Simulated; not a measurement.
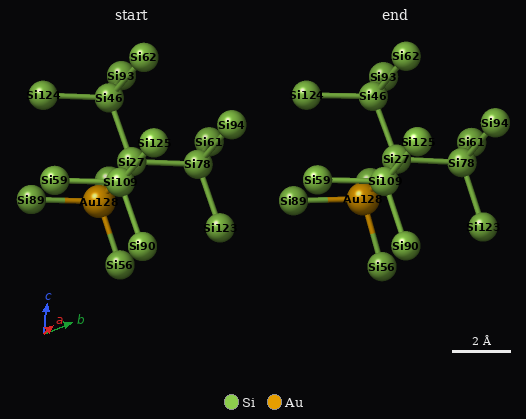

The structure of a defect cell of composition Si127Au (cell charge +1) before (left) and after (right) a relaxation, at one scale.

A ball-and-stick model of the atoms within 4.2 Å of the atom that moves most (axes of the cell of the calculation), seen from a free direction.

The atoms of the start lie slightly off their symmetric places, so part of the fall in energy undoes that.

These are results of DFT, PBEsol, PAW, plane waves, not measurements. (plane-wave cutoff 420 eV; k-point mesh 1 × 1 × 1; mesh shifted by (0.25, 0.25, 0.25); no spin polarisation; atoms relaxed in a fixed cell; force threshold 0.03 eV/Å; at most 80 steps)

Question: Describe what moved and what it gained.

Answer: The atom that moves furthest is a Si atom (0.13 Å along [1 2 2]). By element the largest moves are Si 0.13 Å, Au 0.11 Å. The cell stays as it was. Near-neighbour distances that change, for instance: Au–Si 2.319 → 2.431 Å, Si–Si 2.443 → 2.352 Å, Au–Si 2.353 → 2.420 Å, Si–Si 2.386 → 2.330 Å. Among the angles between lasting bonds that change: Si–Au–Si 109.1° → 103.4°, Si–Au–Si 109.2° → 114.5°, Si–Au–Si 111.2° → 116.4°. After 3 geometry steps the energy has fallen by 1.393 eV per cell of the calculation. Largest force component: 1.1 eV/Å at the start, 0.023 eV/Å at the end. The run took 11 s on 1 × NVIDIA GB300 Max-Q with 8 threads of Arm Neoverse-V2, peak memory 2.6 GiB.

Limits of the set-up: the cell is charged, on a uniform background, and energies carry no finite-size correction.
